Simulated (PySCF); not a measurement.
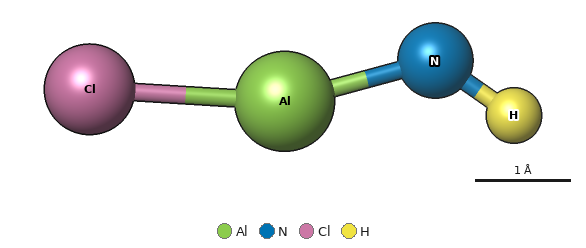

**Figure 1.** The input geometry (ball-and-stick view, seen on its broad side). Sticks mark near contacts. Bond lengths as drawn: Al–Cl 2.07 Å, Al–N 1.66 Å and H–N 1.01 Å.

## Frequency calculation of AlNHCl

- system: AlNHCl
- method: RKS PBE0-D4/def2-TZVP, density fitting (PySCF 2.14.0)

The geometry comes from this level: PBE0-D4/def2-TZVP.

Input
```python
import json, numpy as np
from pyscf import gto, scf, dft, mp, cc
EV, BOHR = 27.211386245988, 0.529177210903
mol = gto.M(atom="""
Al -1.200800 -0.480038 -1.072593
N -0.654608 -1.913941 -0.446435
Cl -1.394217 1.540206 -1.457614
H -0.973556 -2.855257 -0.620671
""", basis="def2-tzvp", charge=0, spin=0, max_memory=8670, verbose=0)
def mean_field(mol, dm=None):
    mf = dft.RKS(mol, xc="pbe0").density_fit()
    mf.conv_tol = 1e-9; mf.grids.level = 4
    mf.kernel(dm0=dm)
    if not mf.converged: mf = mf.newton().run(mf.mo_coeff, mf.mo_occ)
    assert mf.converged
    return mf
def d4(mol):
    from pyscf.dispersion.dftd4 import DFTD4Dispersion
    real = gto.M(atom=[(mol.atom_pure_symbol(i), mol.atom_coord(i)) for i in range(4)], unit='B', charge=mol.charge, spin=None, basis='def2-svp', verbose=0)
    r = DFTD4Dispersion(real, xc="pbe0", atm=True).get_dispersion(grad=True); return r["energy"], r["gradient"]
def energy_and_gradient(mol, dm=None):
    mf = mean_field(mol, dm); e, g = d4(mol)
    return mf, (mf.e_tot + e) * EV, (mf.nuc_grad_method().kernel()[:4] + g) * EV / BOHR
out = {}
from pyscf.hessian import thermo
mf = mean_field(mol); n = mol.natm; h = mf.Hessian().kernel(); x0 = mol.atom_coords()
for i in range(n):
    for a in range(3):
        g = []
        for s in (1, -1):
            x = x0.copy(); x[i, a] += s * 0.005; g.append(d4(mol.set_geom_(x, unit='B', inplace=False))[1])
        h[i, :, a, :] += (g[0] - g[1]) / 0.01
for i in range(n): h[i, i] -= h[i].sum(0)  # translational sum rule: the analytic Hessian lacks the grid's response
w = thermo.harmonic_analysis(mol, h, imaginary_freq=False)['freq_wavenumber']; r = w[w > 0] * 1.239842e-4; T = [298.15, 498.15, 698.15, 898.15]
print("Vibrations: " + " ".join(f"{a:.2f}" for a in w) + f" cm⁻¹, zero-point energy {r.sum() / 2:.6f} eV")
A = [r.sum() / 2 + 8.617333e-5 * t * np.log(1 - np.exp(-r / 8.617333e-5 / t)).sum() for t in T]
out.update(energy=(mf.e_tot + d4(mol)[0]) * EV, converged=True, hessian=(h.transpose(0, 2, 1, 3).reshape(3 * n, -1) * EV / BOHR**2).round(5).tolist(), temperatures=T, free_energy=A)
out['s2'] = mf.spin_square()[0]; out['nelec'] = mol.nelec
print(f"Total energy {out['energy']:.6f} eV, <S^2> {out['s2']:.4f}")
json.dump(out, open("out.json", "w"), default=float)
```

Hardware: 4 threads of Arm Neoverse V2, 23 GiB of memory available, shared host.

Launched with:
```bash
OMP_NUM_THREADS=4 python run.py
```

What the program printed
```
Vibrations: 170.61 279.66 443.71 514.60 1072.99 3657.32 cm⁻¹, zero-point energy 0.380563 eV
Total energy -20618.493421 eV, <S^2> 0.0000
```

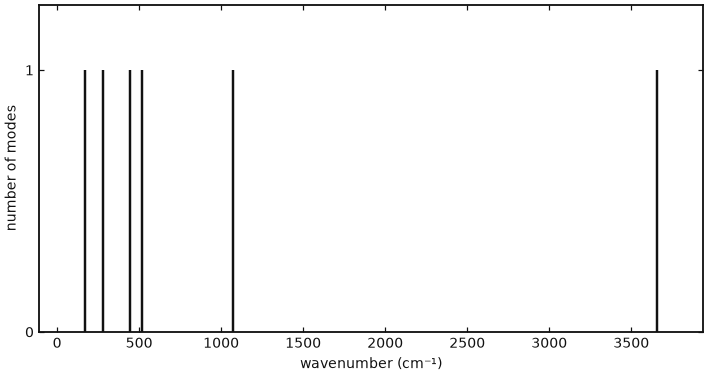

**Figure 2.** Harmonic vibrational wavenumbers from the force constants; neighbouring modes closer than 16 cm⁻¹ are counted in one stick. 6 modes from 171 to 3657 cm⁻¹, none imaginary.

Summary

- outcome: converged
- total energy: −20618.4934 eV
- wall time: 37 s (CPU time 2.1 min)
- peak memory: 1.5 GiB
